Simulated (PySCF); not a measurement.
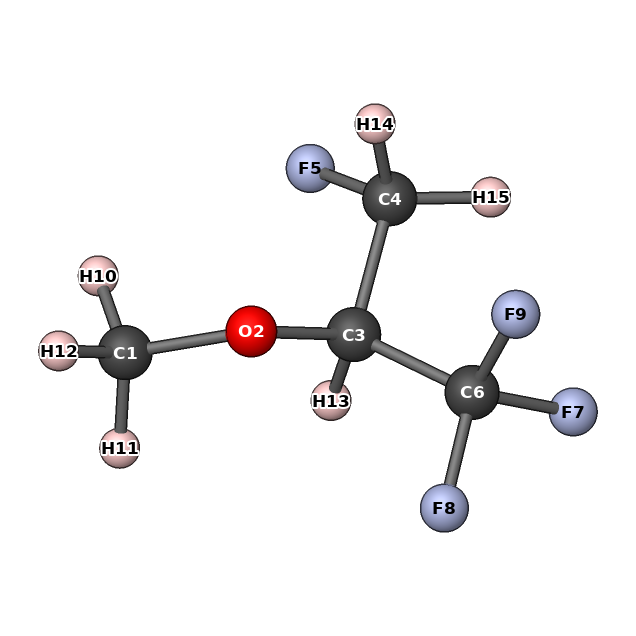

The questions are on isotropic NMR shieldings of the C atoms. Geometry: an image of a reaction path computed with GFN2-xTB, not a minimum. Level of theory: GIAO PBE0/pcSseg-1 NMR shielding, non-relativistic, gas phase (PySCF 2.14.0).

### Which C atom is the most shielded (lowest chemical shift)?

C1 (123.5 ppm).

### Which C atom is the least shielded (highest chemical shift)?

C6 (54.9 ppm).

### How wide is the range of C shifts?

68.6 ppm.

List the isotropic NMR shieldings of the C atoms.

```tsv
atom	σ (ppm)
C1	123.5
C3	100.7
C4	96.3
C6	54.9
```

The PBE0/pcSseg-1 NMR shielding run behind this (15 atoms in its input) took 62 s (wall time) on one thread (processor not recorded).
